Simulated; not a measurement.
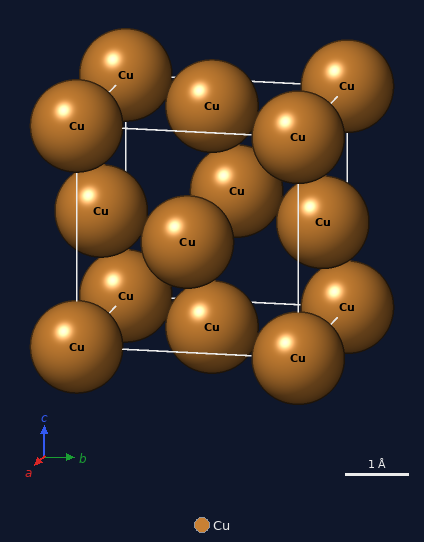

**Figure 1.** The input geometry (spheres-only view of the cell 4 times as large as that of the calculation, set on its symmetry axes, seen slightly off an axis). An atom can appear more than once, as a periodic image.

# Cu: single-point calculation

System: Cu (Fm-3m, 1 atom in the cell).
Method: DFT r2SCAN, scalar-relativistic, plane waves, PAW, no spin polarisation.

It belongs to a series of runs on one base structure; here: bands on a fine mesh, Fermi surface.

**Input**
```yaml
crystal:
  lattice:
    - [0.0, 1.8050015219, 1.8050015219]
    - [1.8050015219, 0.0, 1.8050015219]
    - [1.8050015219, 1.8050015219, 0.0]
  atoms:
    - { symbol: Cu, position: [0.0, 0.0, 0.0] }
basis:
  ecutwfc: 500
  ecutrho_ratio: 4
kpoints:
  mp_grid: { grid: [16, 16, 16] }
hamiltonian:
  xc: r2scan
scf:
  occupations: { method: gaussian, width: 0.05 }
output:
  forces: true
  stress: true
  eigenvalues: true
  eigenstates:
    nscf_kmesh: { grid: [28, 28, 28] }
    de_dk: true
    e_range: [-2.5, 2.5]
  write_density: true
  write_potential: true
  elf: true
  volumetric_format: npy
```

Hardware: 4 threads of Arm Neoverse V1, 24 GiB of memory available, shared host.

Run as:
```bash
dft run input.yaml --threads 4 --pin off --max-ram 9216MiB --backend cpu --events-out ev --progress --plain --runs-dir out
```

**The program's output**
```
Engine: dft, aarch64-unknown-linux-gnu
Pseudopotentials: kind: paw
Pseudopotential: Cu, paw, valence charge 19, recommended cutoff 500 eV (meta_gga), Cu.paw
Functional definition: r2SCAN
  parameter k0 = 0.174
  parameter k1 = 0.065
  parameter a1 = 4.9479
  exchange = r2scan_x(k0 = k0, k1 = k1, a1 = a1)
  correlation = r2scan_c
Crystal: 1 atoms, lattice volume = 11.762 Å³
Basis set: ecut = 500 eV, 307 PW (Γ), exchange–correlation on 80×80×80 points (64 copies of the dense FFT grid, shifted against one another)
Bands: 14, of which v1, the nominal top of the filled ones, is band 10 counted from 1 (9 counted from 0)
Symmetry: 48 space group operations
Space group: Fm-3m (ITA 225), of the structure as read, at distance tolerance 2.3e-5 Å
k-points: 145 of 4096
Non-local potential: Cu, projectors of the file, l = 0: 3, l = 1: 2, l = 2: 3, l = 3: 1
PAW form: soft (Blöchl's): semilocal exchange-correlation on the pseudo side does not see the compensation charge
PAW frozen core: Cu, regenerated for the run's functional (the file was generated under x = pbe(κ = 0.804, μ = 0.2195149727645171), c = pbe(β = 0.06672455060314922))
PAW one-centre angular grid: Cu, 590 points (default); XC on 160 Gauss nodes
Initial density: superposition of atomic densities (neutral atoms: chi_scale 0, normalization atom), corrected by the library's trained network
Initial wavefunctions: pseudopotential atomic-orbital guess
Functional: x = r2scan, c = r2scan; τ floored in thin density (d = 2e-4 eV/Å³)
SCF iter   1: F=—  HF=-6631.252961 eV  |F-HF|=—  |Δ(HF+E_count)|=         —  Δρ=4.08e-2  dr2=1.08e-1  dr2_τ=8.33e-4  ethr=1.77e-3  ⟨swp⟩=5.7  Hψ=10283  notcnv=0
preconditioner: auto → none  [metal: Δε(μ)=0.037 eV  Ē_g=18.032 eV  σ=0.050 eV  W_gap=0.36  n_scr=0 (ndim 8)  ℏωp=35.9 eV  f_vac=0.000  D(μ)=0.52/eV (n_scr^D=0)]
SCF iter   2: F=—  HF=-6631.266368 eV  |F-HF|=—  |Δ(HF+E_count)|=   1.34e-2  Δρ=4.08e-2  dr2=1.06e-1  dr2_τ=1.14e-3  ethr=5.67e-4  ⟨swp⟩=3.0  Hψ=4811  notcnv=0  defer=62
SCF iter   3: F=—  HF=-6631.233704 eV  |F-HF|=—  |Δ(HF+E_count)|=   3.27e-2  Δρ=3.18e-3  dr2=6.97e-4  dr2_τ=5.28e-6  ethr=5.57e-4  ⟨swp⟩=2.2  Hψ=3495  notcnv=0  defer=62
SCF iter   4: F=—  HF=-6631.233638 eV  |F-HF|=—  |Δ(HF+E_count)|=   6.65e-5  Δρ=3.49e-4  dr2=1.23e-5  dr2_τ=7.42e-7  ethr=3.67e-6  ⟨swp⟩=2.1  Hψ=2982  notcnv=0  defer=62
SCF iter   5: F=—  HF=-6631.233651 eV  |F-HF|=—  |Δ(HF+E_count)|=   1.30e-5  Δρ=1.42e-4  dr2=1.25e-6  dr2_τ=2.15e-8  ethr=6.46e-8  ⟨swp⟩=2.1  Hψ=2632  notcnv=0  defer=62
SCF iter   6: F=—  HF=-6631.233650 eV  |F-HF|=—  |Δ(HF+E_count)|=   8.01e-7  Δρ=3.10e-5  dr2=6.39e-8  dr2_τ=5.26e-10  ethr=6.59e-9  ⟨swp⟩=2.0  Hψ=2775  notcnv=0  defer=62
SCF iter   7: F=—  HF=-6631.233650 eV  |F-HF|=—  |Δ(HF+E_count)|=   9.06e-9  Δρ=1.17e-6  dr2=6.36e-11  dr2_τ=9.98e-12  ethr=3.36e-10  ⟨swp⟩=2.1  Hψ=2643  notcnv=0  defer=62
SCF iter   8: F=—  HF=-6631.233650 eV  |F-HF|=—  |Δ(HF+E_count)|=  1.53e-10  Δρ=6.63e-7  dr2=2.40e-11  dr2_τ=3.17e-13  ethr=1.00e-12  ⟨swp⟩=7.0  Hψ=8943  notcnv=0
SCF iter   9: F=-6631.233650 eV  HF=-6631.233650 eV  |F-HF|=3.64e-12  |Δ(HF+E_count)|=  2.73e-12  Δρ=2.11e-7  dr2=2.53e-12  dr2_τ=2.95e-14  ethr=1.00e-12  ⟨swp⟩=5.0  Hψ=7305  notcnv=0
SCF 1 converged in 9 iterations: F = -6631.233650 eV  dr2 = 2.53e-12
  greatest PAW one-centre occupation: 1.000 electrons in one spin orbital (limit 2), on the Cu atom at site 0 (counted from 0), in its partial waves of l = 0
```

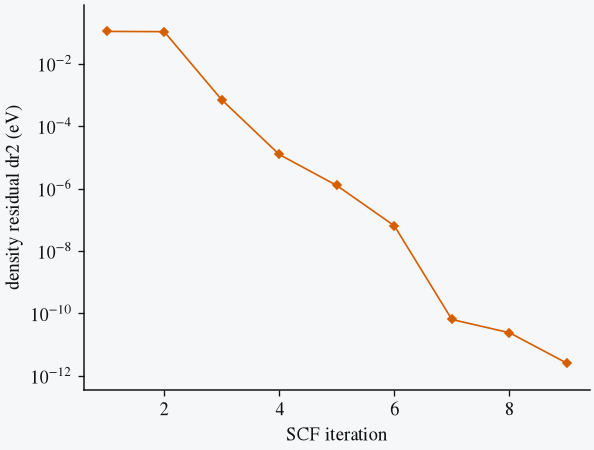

**Figure 2.** Convergence of the self-consistent field: density residual dr2 against the SCF iteration. The residual falls at every step.

```
NSCF: frozen V_eff on 624 k-points
SCF converged after 9 iterations
Free energy (F): -6631.233650 eV
Harris-Foulkes:  -6631.233650 eV  (|F-HF|=3.64e-12)
Internal energy: -6631.233239 eV  (E = F + TS)
E sigma→0 (E₀):  -6631.233445 eV
Entropy (-TS):   -0.000411 eV (-0.411 meV/atom)
Fermi energy:    16.608450 eV
--- Per-component energies (eV) ---
  E_band       = -384.703606
  E_kinetic    = 299.682830
  E_local      = -4053.477077  (includes V_loc(G=0)·N_el)
  E_nonlocal   = 395.654631
  E_hartree    = 1790.352177
  E_xc         = -83.672239
  E_vxc        = -124.474537  (∫ρ·V_xc dr)
  E_paw        = -1678.455952  (= ΣΔE_a)
  E_vpaw       = -491.751578  (= ΣTr[D̂ρ^β])
  E_aug_tail   = 0.000136  (compensation charges beyond the density's cutoff)
  E_vtau       = 8.957765  (kinetic-family band-sum trace: ∫τ·v_τ [+ j·A + Jᵃ·Aᵃ] dr)
  E_ewald      = -3301.016638
  E_core_change = -0.301108  (= ΣΔE_core)
  E_smearing   = -0.000411  (= −TS)
  E_closure    = 0.000000  (closes the sum)
  Σ components = -6631.233650   (vs F -6631.233650, Δ=0.00e0)
--- Forces (eV/Å), atoms counted from 1 ---
  atom   1  Cu    -0.00000000     0.00000000     0.00000000
  max |Σ_I F_I| component: 5.75e-32 eV/Å
--- Stress (GPa, compression-positive) ---
       -4.150864       0.000000       0.000000
        0.000000      -4.150864       0.000000
        0.000000      -0.000000      -4.150864
  P = ⅓ Tr σ = -4.1509 GPa (-41.509 kbar)
--- Band table (eV; the first three rows and the last of 145) ---
  k-point 0: bands = ["-99.7950", "-55.5559", "-55.5559", "-55.5559", "6.8896", "13.5302", "13.5302", "13.5302", "14.3564", "14.3564", "40.0667", "42.9447", "42.9447", "42.9447"]
  k-point 1: bands = ["-99.7945", "-55.5602", "-55.5565", "-55.5565", "7.0384", "13.4983", "13.5580", "13.5580", "14.3455", "14.3455", "39.1886", "41.3509", "42.4684", "42.4684"]
  k-point 2: bands = ["-99.7929", "-55.5723", "-55.5583", "-55.5583", "7.4782", "13.4137", "13.6263", "13.6263", "14.3268", "14.3268", "36.2081", "40.7796", "41.6686", "41.6686"]
  k-point 144: bands = ["-99.7762", "-55.6304", "-55.6304", "-55.5992", "12.3331", "12.9823", "12.9823", "14.3138", "15.1134", "23.1052", "23.1052", "25.2394", "26.0115", "46.0079"]
--- Fermi surface from the table of eigenstates, both spin states counted (twice the sheets' area in a run without spin) ---
  How far the three rows differ hints at the mesh's error and does not bound it.
  reading                E - E_F (eV)   area (Å⁻²)  resistivity times mean free path along x, y, z (Ω·m²), under one mean free path over the surface
  by tetrahedra                0.0713       45.728  6.6855e-16  6.6855e-16  6.6855e-16
  by the states' slopes  not read: the table lacks a row of a band that the level cuts (widen output.eigenstates.e_range, raise output.eigenstates.top_band)
  on every second point        0.1039       45.815  6.6728e-16  6.6728e-16  6.6728e-16
```

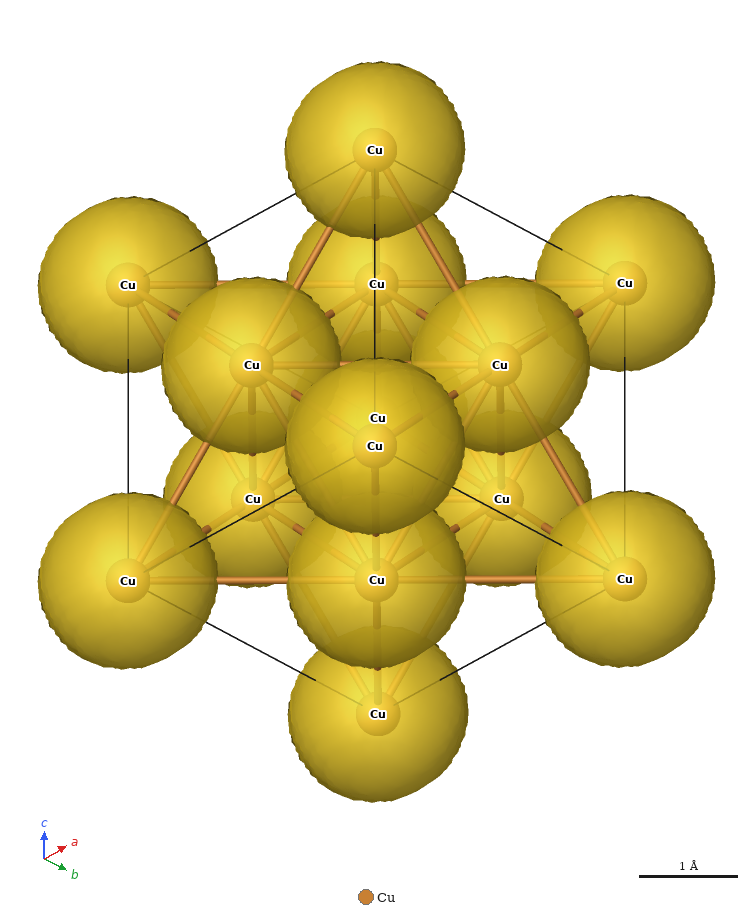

**Figure 3.** Isosurface of the valence electron density at 0.6 e/Å³ (yellow), seen at an oblique angle. Sticks mark near contacts. The outline is the cell set on symmetry axes. At this value the density breaks into separate islands; it holds about 85 % of the electrons treated as valence (semicore included). It is pinched off along the Cu–Cu (2.55 Å) contacts. On the grid the lowest density along these lines, outside the cores, is 0.26 e/Å³ (Cu–Cu, 2.55 Å). Core electrons are frozen (PAW), so the fields are smoothed inside the atomic spheres.

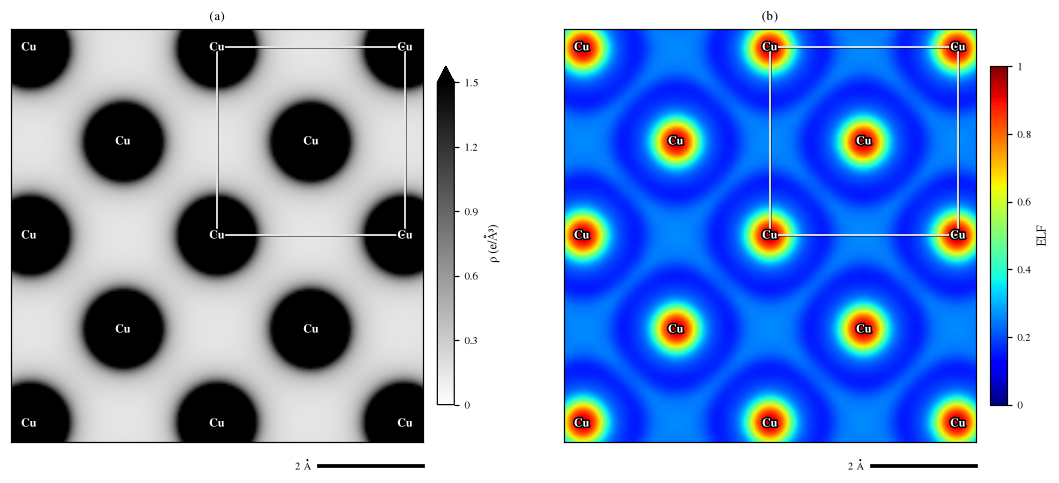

**Figure 4.** (a) valence charge density (pseudo); (b) ELF on the (010) plane of the conventional cell. Cu–Cu (2.55 Å): ρ at the midpoint is about 0.26 e/Å³; the ELF is about 0.20 at the midpoint; no shared electron pair. Away from the nuclei the density in this plane falls to 0.15 e/Å³ at its lowest. The strong features right at Cu lie inside the PAW spheres (semicore, d or f shells) and say nothing about bonding.

**Key numbers**

```tsv
quantity	value
outcome	converged
space group (tolerance 0.01 Å)	Fm-3m (225)
electrons treated	19
free energy	−6631.2337 eV
Fermi energy	16.608 eV
gap on the k-point mesh	none (metallic)
pressure	−4.15 GPa
largest force (length of the vector)	under 0.001 eV/Å
wall time	4.8 s (CPU time 12 s)
peak memory	0.37 GiB
```
